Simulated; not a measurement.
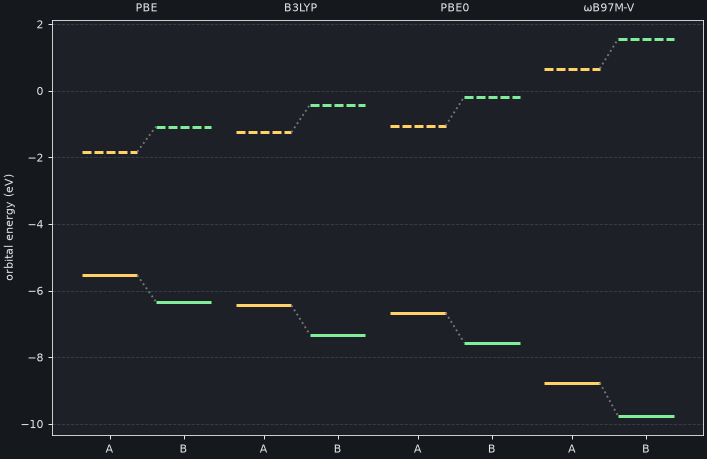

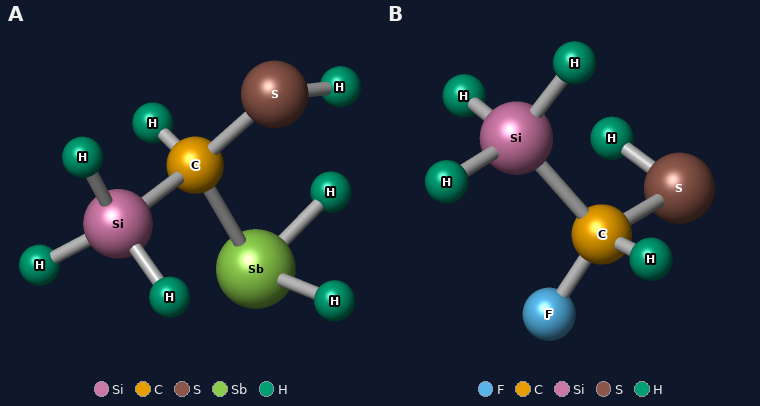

One change: A, CH₇SSbSi (SMILES [SiH3][C@@H](S)[SbH2]), becomes B, CH₅FSSi (SMILES F[C@H]([SiH3])S). SbH₂ on C is replaced by F. HOMO (solid) and LUMO (dashed) computed in def2-TZVPP at PBE0-D4/def2-TZVP geometries, both minima by their frequencies, gas phase. Empty levels above zero depend strongly on the basis.

Question: What does the change do to HOMO and LUMO?

Answer: PBE: the HOMO falls by 0.79 eV, the LUMO rises by 0.75 eV, and the separation goes from 3.71 to 5.25 eV. B3LYP: the HOMO falls by 0.88 eV, the LUMO rises by 0.83 eV, and the separation goes from 5.20 to 6.91 eV. PBE0: the HOMO falls by 0.90 eV, the LUMO rises by 0.86 eV, and the separation goes from 5.61 to 7.38 eV. ωB97M-V: the HOMO falls by 1.01 eV, the LUMO rises by 0.90 eV, and the separation goes from 9.43 to 11.34 eV.

Question: Do the functionals agree on the effect?

Answer: They agree on the direction for both levels; the HOMO shift lies between −1.01 and −0.79 eV and the LUMO shift between 0.75 and 0.90 eV, while the separations themselves differ by up to 6.1 eV between functionals.

Caveats: core potentials past krypton; spin-orbit coupling is left out, and with Sb it can shift these values.
